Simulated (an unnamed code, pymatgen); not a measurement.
# From a powder pattern to the unit cell

Radiation: Cu Kα (mean) X-rays, λ = 1.54184 Å. One phase. Its formula is RhMg5.7Sr0.3B. Its calculated density is 3.35 g/cm³.

Calculated pattern (pymatgen): kinematic powder X-ray diffraction, neutral independent atoms without anomalous dispersion, Lorentz-polarisation factor of an unpolarised beam without monochromator, no thermal factor. Listed are lines of intensity 1 or more between 0° and 80°.

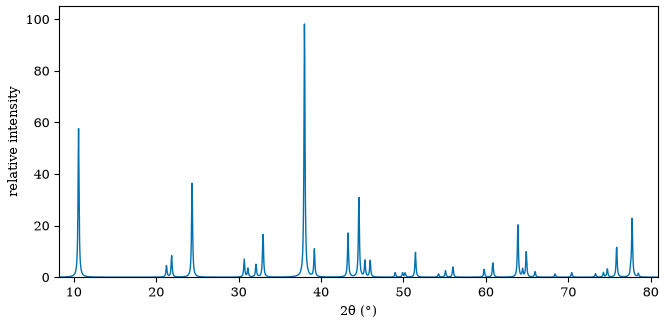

| 2θ (°) | I |
| --- | --- |
| 10.579 | 57.7 |
| 21.250 | 4.5 |
| 21.872 | 8.4 |
| 24.354 | 37.0 |
| 30.681 | 6.9 |
| 31.126 | 3.3 |
| 32.111 | 5.1 |
| 32.962 | 17.8 |
| 37.997 | 100.0 |
| 39.192 | 10.7 |
| 43.278 | 17.1 |
| 44.597 | 31.3 |
| 45.327 | 6.3 |
| 45.967 | 6.6 |
| 49.000 | 1.8 |
| 49.904 | 1.7 |
| 50.202 | 1.6 |
| 51.458 | 9.8 |
| 54.263 | 1.3 |
| 55.104 | 2.5 |
| 56.007 | 4.2 |
| 59.796 | 3.1 |
| 60.850 | 5.9 |
| 63.890 | 20.5 |
| 64.463 | 2.9 |
| 64.904 | 9.8 |
| 65.975 | 2.2 |
| 68.400 | 1.3 |
| 70.418 | 1.9 |
| 73.314 | 1.4 |
| 74.267 | 1.8 |
| 74.742 | 3.3 |
| 75.870 | 12.1 |
| 77.576 | 2.8 |
| 77.750 | 22.6 |
| 78.512 | 1.4 |

Q: What are the crystal system, the lattice parameters and the possible space groups?

A cell with tetragonal axes accounts for every line: 1/d² = (h² + k²)/a² + l²/c². Least squares over the listed lines gives 1/a² = 0.060560 and 1/c² = 0.014300 Å⁻².

```
2θ (°)  1/d² obs  hkl  1/d² calc
10.579   0.01430  001    0.01430
21.250   0.05720  002    0.05720
21.872   0.06056  100    0.06056
24.354   0.07486  101    0.07486
30.681   0.11776  102    0.11776
31.126   0.12112  110    0.12112
32.111   0.12870  003    0.12870
32.962   0.13542  111    0.13542
37.997   0.17832  112    0.17832
39.192   0.18927  103    0.18926
43.278   0.22880  004    0.22880
44.597   0.24224  200    0.24224
45.327   0.24982  113    0.24982
45.967   0.25654  201    0.25654
49.000   0.28936  104    0.28936
49.904   0.29944  202    0.29944
50.202   0.30280  210    0.30280
51.458   0.31710  211    0.31710
54.263   0.34993  114    0.34992
55.104   0.36000  212    0.36000
56.007   0.37094  203    0.37094
59.796   0.41806  105    0.41806
60.850   0.43151  213    0.43150
63.890   0.47105  204    0.47104
64.463   0.47862  115    0.47862
64.904   0.48447  220    0.48448
65.975   0.49878  221    0.49878
68.400   0.53160  214    0.53160
70.418   0.55933  301    0.55934
73.314   0.59974  205    0.59974
74.267   0.61318  223    0.61318
74.742   0.61990  311    0.61990
75.870   0.63592  116    0.63592
77.576   0.66030  215    0.66030
77.750   0.66280  312    0.66280
78.512   0.67375  303    0.67374
```

Cell: a = 4.0636 Å, c = 8.3624 Å; volume 138.1 Å³.

In the true structure no condition holds for general hkl: the lattice is primitive. The space group sets no further condition on zones or rows. Absences alone leave P4, P-4, P4/m, P422, P4mm, P-42m, P-4m2 and P4/mmm; intensities must choose among them.

Z = ρV/(1.6605 M) = 3.35 × 138.1/(1.6605 × 278.54) = 1.00, so Z = 1.

The structure behind the pattern is RhMg5.7Sr0.3B in P4/mmm (no. 123):

```csv
site,atom,x,y,z,occupancy
1b,Rh,0,0,1/2,1
4i,Mg/Sr,0,1/2,0.7525,0.95/0.05
1d,Mg/Sr,1/2,1/2,1/2,0.95/0.05
1c,Mg/Sr,1/2,1/2,0,0.95/0.05
1a,B,0,0,0,1
```

The structure is made up (other elements in a known structure type) and was relaxed with DFT (PBE) in that symmetry; it need not be stable. For this simulation it was changed by hand, without relaxation: Sr replaces 0.05 of the Mg.

Wall times of the underlying runs (Mg6BRh), all on 4 threads of Arm Neoverse V2, shared host:

| program | run | level | atoms | k-mesh | cutoff | wall time |
| --- | --- | --- | --- | --- | --- | --- |
| pymatgen | X-ray powder pattern | – | – | – | – | 1.1 s |
| unnamed code | cell relaxation | PBE | 8 | 6×6×3 | 420 eV | 9.7 s |

[Logs are printed without paths, hosts, clocks, repeated set-up lines and the standing remarks that a program may print on its own settings, such as how far it seeks lower states.]

[A formula made up here can match a known compound.]
